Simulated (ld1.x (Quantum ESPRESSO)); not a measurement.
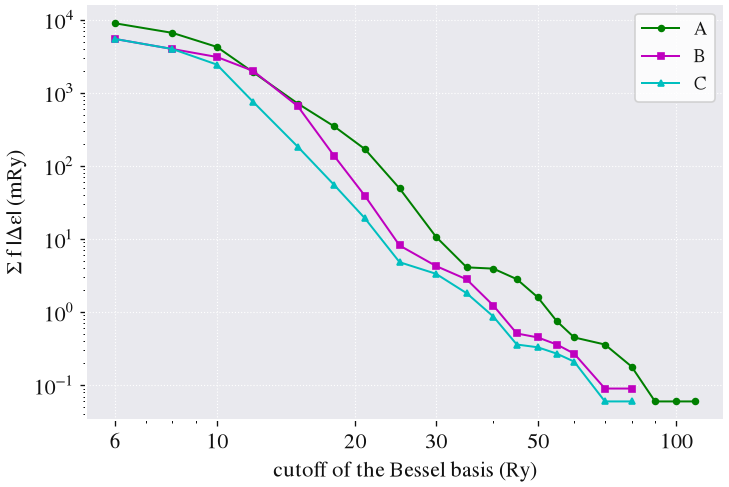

The occupation-weighted error of the valence levels in a spherical-Bessel basis for 3 variants of one potential.

Base settings:

Vanadium, PAW, made with ld1.x (Quantum ESPRESSO) 7.5 (PBE, scalar-relativistic). Core [Ne] 3s2, reference 3p6 3d3 4s1 4p0 (charge +1). Waves: 4s (bound): rcut 1.85, rcutus 2.40 bohr; 4s channel at 0.5 Ry: rcut 1.85, rcutus 2.40 bohr; 3p (bound): rcut 1.50, rcutus 1.85 bohr; 4p (bound, empty): rcut 1.50, rcutus 1.85 bohr; 3d (bound): rcut 1.95, rcutus 2.30 bohr; 3d channel at 4.45 Ry: rcut 1.95, rcutus 2.30 bohr. Local part: all-electron potential smoothed inside 2.40 bohr (lloc = -1). Core correction: Bessel-smoothed model core inside 1.45 bohr. Augmentation charge: PSQ, inside the norm-conserving radii.

### Match the curves to these variants:
1. base
2. waves 3d (bound): rcut 1.88, rcutus 2.00 bohr; 3d channel at 4.45 Ry: rcut 1.88, rcutus 2.00 bohr
3. waves 3p (bound): rcut 1.50, rcutus 1.58 bohr; 4p (bound, empty): rcut 1.50, rcutus 1.58 bohr

A = 3, B = 2, C = 1.

Time and hardware: 3 timed runs behind this needed 1.7 to 2.6 s of wall time each, on one thread (processor not recorded).
